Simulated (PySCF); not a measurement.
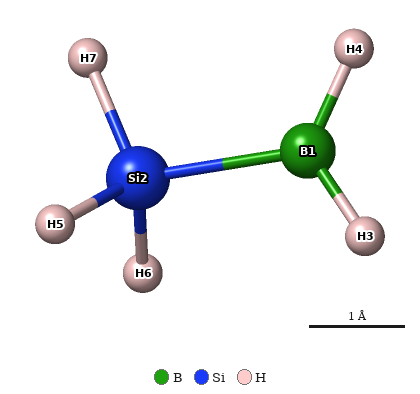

Figure 1. The structure (ball-and-stick view, seen at a tilt; atoms are numbered from 1 in the order of the input). Bond lengths as drawn: B–H 1.18 Å, B–Si 1.94 Å and H–Si 1.47 Å.

Property calculation of BSiH$_{5}$

- system: BSiH$_{5}$, SMILES B[SiH3]
- method: M05-2X/aug-pc-2, RKS (PySCF 2.14.0)

The geometry comes from this level: embedded from SMILES, force field.

Log
```
B      1.136292    -0.172380     0.006873
Si    -0.781275     0.118657    -0.004720
H      1.566147    -1.272255    -0.008779
H      1.873116     0.750305     0.029565
H     -1.379067    -0.514744     1.179993
H     -1.358122    -0.472391    -1.221274
H     -1.057092     1.562808     0.018343
converged SCF energy = -317.298516268176
E = -317.2985162682 Eh
**** MO energy ****
MO #1   energy= -67.0398007080622  occ= 2
MO #2   energy= -7.07659207935335  occ= 2
MO #3   energy= -5.51633718573449  occ= 2
MO #4   energy= -3.83487006079896  occ= 2
MO #5   energy= -3.83461210801458  occ= 2
MO #6   energy= -3.83407580862546  occ= 2
MO #7   energy= -0.648108363630604 occ= 2
MO #8   energy= -0.556401795396289 occ= 2
MO #9   energy= -0.444064792761782 occ= 2
MO #10  energy= -0.412639812592246 occ= 2
MO #11  energy= -0.392183687445916 occ= 2
MO #12  energy= -0.355675364226229 occ= 2
MO #13  energy= -0.0516440097513158 occ= 0
MO #14  energy= 0.0233289546125081 occ= 0
MO #15  energy= 0.0303168416007818 occ= 0
MO #16  energy= 0.0334181628729619 occ= 0
MO #17  energy= 0.0417542895575252 occ= 0
MO #18  energy= 0.0482195303575937 occ= 0
MO #19  energy= 0.0493722444743175 occ= 0
MO #20  energy= 0.0525032281475485 occ= 0
MO #21  energy= 0.0598611841662848 occ= 0
MO #22  energy= 0.0671895747381287 occ= 0
MO #23  energy= 0.0771962005005563 occ= 0
MO #24  energy= 0.0816873553098536 occ= 0
MO #25  energy= 0.0885714421528644 occ= 0
MO #26  energy= 0.0942233536777912 occ= 0
MO #27  energy= 0.100768351621222  occ= 0
MO #28  energy= 0.103405883660666  occ= 0
MO #29  energy= 0.110840251294065  occ= 0
MO #30  energy= 0.133151684539366  occ= 0
MO #31  energy= 0.139862797814235  occ= 0
MO #32  energy= 0.147726773293988  occ= 0
MO #33  energy= 0.156159016254794  occ= 0
MO #34  energy= 0.158757653871508  occ= 0
MO #35  energy= 0.163793165095249  occ= 0
MO #36  energy= 0.166810010556174  occ= 0
MO #37  energy= 0.172423284489045  occ= 0
MO #38  energy= 0.175675430805359  occ= 0
MO #39  energy= 0.190587934055798  occ= 0
MO #40  energy= 0.193472573858874  occ= 0
MO #41  energy= 0.20425882925261   occ= 0
MO #42  energy= 0.219432465154597  occ= 0
MO #43  energy= 0.224233776728417  occ= 0
MO #44  energy= 0.225695588182904  occ= 0
MO #45  energy= 0.235180521446812  occ= 0
MO #46  energy= 0.236141539265998  occ= 0
MO #47  energy= 0.241228435684708  occ= 0
MO #48  energy= 0.24419844322896   occ= 0
MO #49  energy= 0.247077039162907  occ= 0
MO #50  energy= 0.256666472508517  occ= 0
MO #51  energy= 0.26790709449473   occ= 0
MO #52  energy= 0.26810967706439   occ= 0
MO #53  energy= 0.273118023986009  occ= 0
MO #54  energy= 0.277735785999205  occ= 0
MO #55  energy= 0.289382599633832  occ= 0
MO #56  energy= 0.298469112334049  occ= 0
MO #57  energy= 0.301159416506029  occ= 0
MO #58  energy= 0.307047388134916  occ= 0
MO #59  energy= 0.317534827248806  occ= 0
MO #60  energy= 0.332391365526744  occ= 0
MO #61  energy= 0.334334876236354  occ= 0
MO #62  energy= 0.348942925237154  occ= 0
MO #63  energy= 0.359301835529213  occ= 0
MO #64  energy= 0.363563177796512  occ= 0
MO #65  energy= 0.371332925762894  occ= 0
MO #66  energy= 0.376540028116191  occ= 0
MO #67  energy= 0.383611954003692  occ= 0
MO #68  energy= 0.384823087232584  occ= 0
MO #69  energy= 0.391583611124846  occ= 0
MO #70  energy= 0.405102776147201  occ= 0
MO #71  energy= 0.407161188132811  occ= 0
MO #72  energy= 0.410036542461288  occ= 0
MO #73  energy= 0.414702801804344  occ= 0
MO #74  energy= 0.422408094835412  occ= 0
MO #75  energy= 0.42370872945538   occ= 0
MO #76  energy= 0.438369436445794  occ= 0
MO #77  energy= 0.438400875304017  occ= 0
MO #78  energy= 0.443440340058245  occ= 0
MO #79  energy= 0.473281062216336  occ= 0
MO #80  energy= 0.480227566447257  occ= 0
MO #81  energy= 0.482439496923862  occ= 0
MO #82  energy= 0.484499556788837  occ= 0
MO #83  energy= 0.491669594767976  occ= 0
MO #84  energy= 0.504982067361588  occ= 0
MO #85  energy= 0.508297765634843  occ= 0
MO #86  energy= 0.523226539341057  occ= 0
MO #87  energy= 0.534751205063948  occ= 0
MO #88  energy= 0.545263749729089  occ= 0
MO #89  energy= 0.546384008020699  occ= 0
MO #90  energy= 0.556472739009699  occ= 0
MO #91  energy= 0.557598840911469  occ= 0
MO #92  energy= 0.562109215231053  occ= 0
MO #93  energy= 0.565059080787181  occ= 0
MO #94  energy= 0.573183984920323  occ= 0
MO #95  energy= 0.580860630580698  occ= 0
MO #96  energy= 0.590716900714054  occ= 0
MO #97  energy= 0.598555772797112  occ= 0
MO #98  energy= 0.603868080803944  occ= 0
MO #99  energy= 0.60599322862422   occ= 0
MO #100 energy= 0.620600570846115  occ= 0
MO #101 energy= 0.621118153216056  occ= 0
MO #102 energy= 0.636510909044951  occ= 0
MO #103 energy= 0.640386374388442  occ= 0
MO #104 energy= 0.648277428368013  occ= 0
MO #105 energy= 0.651782553729796  occ= 0
MO #106 energy= 0.67354319765106   occ= 0
MO #107 energy= 0.69277969646563   occ= 0
MO #108 energy= 0.73051325830307   occ= 0
MO #109 energy= 0.812321282067698  occ= 0
MO #110 energy= 0.818656029904272  occ= 0
MO #111 energy= 0.85425655736406   occ= 0
MO #112 energy= 0.879551106327575  occ= 0
MO #113 energy= 0.903123424424733  occ= 0
MO #114 energy= 0.920032217752139  occ= 0
MO #115 energy= 0.922662469340353  occ= 0
MO #116 energy= 0.968326303030265  occ= 0
MO #117 energy= 1.04391730693788   occ= 0
MO #118 energy= 1.05948114574691   occ= 0
MO #119 energy= 1.07002731483703   occ= 0
MO #120 energy= 1.10237854944123   occ= 0
MO #121 energy= 1.10908743833126   occ= 0
MO #122 energy= 1.135830247125     occ= 0
MO #123 energy= 1.16343616939912   occ= 0
MO #124 energy= 1.17147642324683   occ= 0
MO #125 energy= 1.19955757360138   occ= 0
MO #126 energy= 1.24299454125022   occ= 0
MO #127 energy= 1.26507883532832   occ= 0
MO #128 energy= 1.33067336809065   occ= 0
MO #129 energy= 1.36076217111534   occ= 0
MO #130 energy= 1.37756229797432   occ= 0
MO #131 energy= 1.38599825864977   occ= 0
MO #132 energy= 1.40523116919299   occ= 0
MO #133 energy= 1.42936919260444   occ= 0
MO #134 energy= 1.4573654036115    occ= 0
MO #135 energy= 1.58413069851646   occ= 0
MO #136 energy= 1.61127431185797   occ= 0
MO #137 energy= 1.64719685041892   occ= 0
MO #138 energy= 1.65006151641842   occ= 0
MO #139 energy= 1.90253871315634   occ= 0
MO #140 energy= 1.91366945466925   occ= 0
MO #141 energy= 1.93490489288891   occ= 0
MO #142 energy= 1.95957321885159   occ= 0
MO #143 energy= 1.97649000606837   occ= 0
MO #144 energy= 1.99618615013779   occ= 0
MO #145 energy= 2.00805652536393   occ= 0
MO #146 energy= 2.04962477616698   occ= 0
MO #147 energy= 2.06311051552243   occ= 0
MO #148 energy= 2.14990501825312   occ= 0
MO #149 energy= 2.16592216830294   occ= 0
MO #150 energy= 2.214611477376     occ= 0
MO #151 energy= 2.319952153351     occ= 0
MO #152 energy= 2.42481810212208   occ= 0
MO #153 energy= 3.04955758846562   occ= 0
MO #154 energy= 3.06548320438989   occ= 0
MO #155 energy= 3.1873326139037    occ= 0
MO #156 energy= 3.19800201748574   occ= 0
MO #157 energy= 3.20487503448427   occ= 0
MO #158 energy= 3.21189360906001   occ= 0
MO #159 energy= 3.32131506704726   occ= 0
MO #160 energy= 3.35125939694018   occ= 0
MO #161 energy= 3.38818511754682   occ= 0
MO #162 energy= 3.41482366139868   occ= 0
MO #163 energy= 3.46798745036802   occ= 0
MO #164 energy= 3.48734536194903   occ= 0
MO #165 energy= 3.58216178377415   occ= 0
MO #166 energy= 3.63093454170323   occ= 0
MO #167 energy= 3.63201012002932   occ= 0
MO #168 energy= 3.64564267419133   occ= 0
MO #169 energy= 3.71779989610398   occ= 0
MO #170 energy= 3.750166297953     occ= 0
MO #171 energy= 3.79199392665403   occ= 0
MO #172 energy= 3.7977632763968    occ= 0
MO #173 energy= 3.85133917033792   occ= 0
MO #174 energy= 3.87601336457005   occ= 0
MO #175 energy= 3.90602167411801   occ= 0
MO #176 energy= 3.91479558430589   occ= 0
MO #177 energy= 4.03873094578617   occ= 0
MO #178 energy= 4.08537165650314   occ= 0
MO #179 energy= 4.12860292992349   occ= 0
MO #180 energy= 4.14970018126522   occ= 0
MO #181 energy= 4.15333637819452   occ= 0
MO #182 energy= 4.23234102695785   occ= 0
MO #183 energy= 4.23985064649521   occ= 0
MO #184 energy= 4.25771083202181   occ= 0
MO #185 energy= 4.31664656808258   occ= 0
MO #186 energy= 4.40123906282893   occ= 0
MO #187 energy= 4.41694324588404   occ= 0
MO #188 energy= 4.4190345507205    occ= 0
MO #189 energy= 4.47865045239295   occ= 0
MO #190 energy= 4.49030371478982   occ= 0
MO #191 energy= 4.51547144098805   occ= 0
MO #192 energy= 4.52979305096882   occ= 0
MO #193 energy= 4.56787019945246   occ= 0
MO #194 energy= 4.62508991706326   occ= 0
MO #195 energy= 4.65932295108372   occ= 0
MO #196 energy= 4.66796340163349   occ= 0
MO #197 energy= 4.79498332361873   occ= 0
MO #198 energy= 4.81423579107202   occ= 0
MO #199 energy= 4.97108302881526   occ= 0
MO #200 energy= 4.9775127177099    occ= 0
MO #201 energy= 5.12308652157329   occ= 0
MO #202 energy= 5.15030535371557   occ= 0
MO #203 energy= 5.17347344108255   occ= 0
MO #204 energy= 5.17447134871518   occ= 0
MO #205 energy= 5.29047769069825   occ= 0
MO #206 energy= 5.33870184646889   occ= 0
MO #207 energy= 5.35118238269712   occ= 0
MO #208 energy= 5.62471770532335   occ= 0
MO #209 energy= 5.67052047207207   occ= 0
MO #210 energy= 9.51698544586285   occ= 0
MO #211 energy= 13.2506785817179   occ= 0
 ** Mulliken atomic charges  **
charge of    0B =     -0.16802
charge of    1Si =      0.35915
charge of    2H =      0.03310
charge of    3H =      0.03511
charge of    4H =     -0.08039
charge of    5H =     -0.08040
charge of    6H =     -0.09855
Dipole moment(X, Y, Z, Debye):  0.33533, -0.11708,  0.00091
Traceless quadrupole moment (Debye*A):

IAO charges [-0.1986  0.4722  0.0337  0.0359 -0.1085 -0.1085 -0.1261]
```

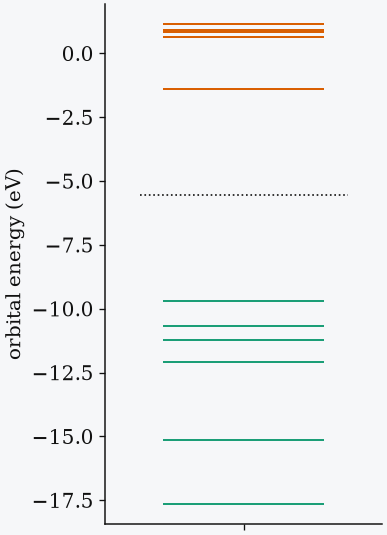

Figure 2. Orbital energies near the frontier; the dotted line parts filled from empty levels, and levels within 0.02 eV of each other stand side by side. Highest filled −9.68 eV, lowest empty −1.41 eV, 8.27 eV apart.

This output came from the following input.

Input (input.py)
```python
# B[SiH3]
import numpy
from pyscf import gto, scf, dft, lo
from rdkit import Chem
from rdkit.Chem import AllChem

rd = Chem.AddHs(Chem.MolFromSmiles('B[SiH3]'))
AllChem.EmbedMolecule(rd, randomSeed=967)
if AllChem.MMFFOptimizeMolecule(rd) < 0:
    AllChem.UFFOptimizeMolecule(rd)
xyz = rd.GetConformer().GetPositions()
geom = [(a.GetSymbol(), tuple(x)) for a, x in zip(rd.GetAtoms(), xyz)]
for s, x in geom:
    print('%-2s %12.6f %12.6f %12.6f' % (s, *x))

mol = gto.M(
    atom=geom,
    basis='aug-pc-2',
    max_memory=1860,
    charge=0,
    verbose=3,
    spin=0,
)

mf = dft.RKS(mol, xc='m05-2x')
mf = mf.density_fit(auxbasis='aug-cc-pvtz-jkfit')
mf.kernel()

e_tot = mf.e_tot
print('E = %.10f Eh' % e_tot)
mf.analyze()
quad = mf.quad_moment()
occ = mf.mo_coeff[:, mf.mo_occ > 0]
iaos = lo.vec_lowdin(lo.iao.iao(mol, occ), mf.get_ovlp())
c = iaos.T @ mf.get_ovlp() @ occ
pop_iao, q_iao = scf.hf.mulliken_pop(lo.iao.reference_mol(mol), (c * mf.mo_occ[mf.mo_occ > 0]) @ c.T, numpy.eye(c.shape[0]), verbose=0)
print('IAO charges', numpy.round(q_iao, 4))
```

Run as:
```bash
OMP_NUM_THREADS=1 python input.py
```

Key numbers

| quantity | value |
| --- | --- |
| outcome | converged |
| total energy | −317.298516 hartree |
| basis functions | 211 |
| HOMO | −9.68 eV |
| LUMO | −1.41 eV |
| dipole moment | 0.36 D |
| hardware | 1 thread of Intel Xeon @ 2.50GHz (Skylake/Cascade Lake), 16 GiB of memory available, shared host |
| wall time | 23 s |
| peak memory | 0.92 GiB |
